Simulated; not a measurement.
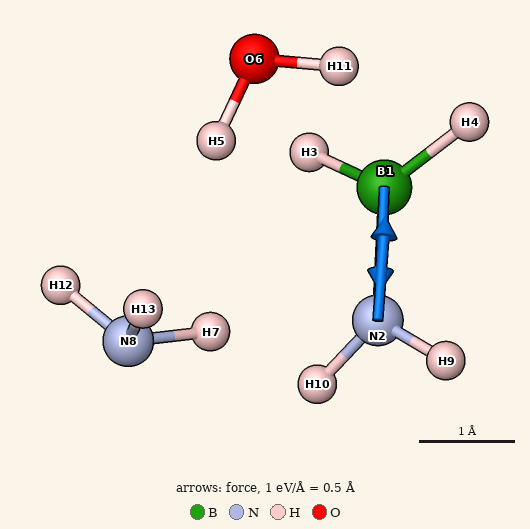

Starting geometry of BN2H9O with the computed forces as blue arrows. The picture is a ball-and-stick view, seen from a free direction.

The run was meant to prepare an end point of a later path (reaction) calculation, from a guessed geometry; whether the relaxed structure still is that end point isn't judged here.

The calculation used an electronic-structure code, RKS B3LYP/def2-SVP. Set-up: no spin polarisation; force threshold 0.03 eV/Å; at most 50 steps.

What follows when this structure is relaxed?

Answer. It isn't relaxed: the largest force vector, on B atoms, is 2.35 eV/Å. The final displacements have little in common with the starting forces (cosine between the two patterns 0.08). Over 14 accepted moves (16 points after the start) the energy falls by 0.112 eV. The largest force component goes from 2.2 to 0.025 eV/Å. The line search rejected the trial steps at points 6, 13 of the run, counted from 0. The forces were under the threshold at step 10 (counted from 0), but the run went on from there. The largest moves after the best rigid fit, 0.41 Å, are those of H3 and H11. By element the largest moves are H 0.41 Å, O 0.31 Å, N 0.19 Å, B 0.17 Å. Among the contacts that change: B1–N2 1.473 → 1.398 Å, B1–H4 1.205 → 1.210 Å.

Cost: the B3LYP/def2-SVP relaxation behind this (13 atoms in its input) took 41 s (wall time) on 2 threads of Arm Neoverse V1, with a peak memory of 0.19 GiB. The command was `dft run input.yaml --threads 2 --pin off --max-ram 3072MiB --backend cpu --events-out ev --progress --plain --runs-dir out`. The host was shared, and the program was a development build.
